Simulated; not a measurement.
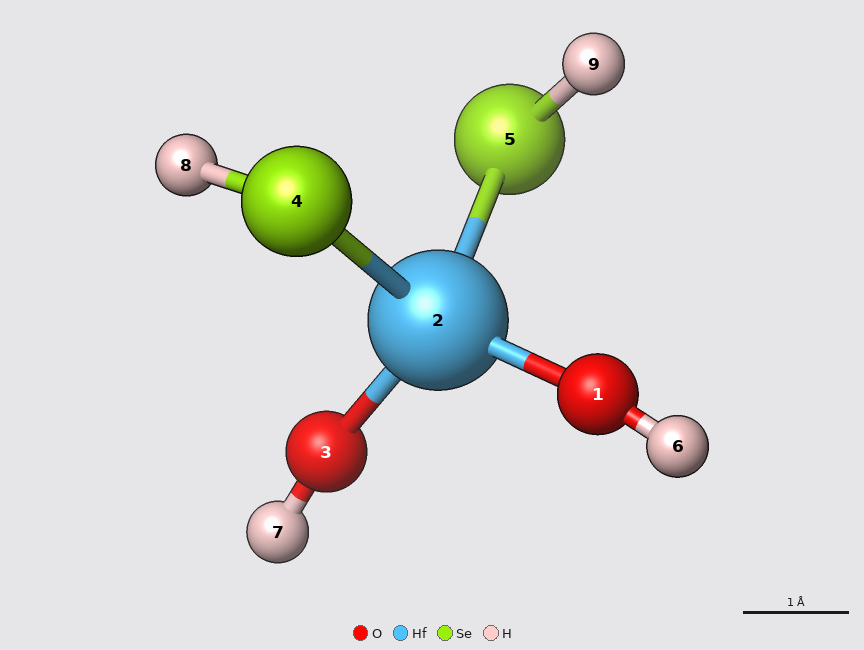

Numbered structure. Charge 0, singlet. The geometry was computed by an optimisation with PBE0-D4/def2-TZVP. No frequency run is at hand to confirm it as a minimum.

Q: How are the neighbours of atom 4 arranged?

A: Se4 has 2 neighbours (Hf2 at 2.59, H8 at 1.47 Å); the arrangement is bent.

Q: How are the neighbours of atom 2 arranged?

A: Hf2 has 4 neighbours (O1 at 1.90, O3 at 1.90, Se4 at 2.59, Se5 at 2.59 Å); the arrangement is tetrahedral.

Run time: the PBE0-D4/def2-TZVP relaxation behind this needed 54 s of wall time on one NVIDIA H100 GPU, with 2 threads of AMD EPYC 7R13. Shared host and GPU; development build.
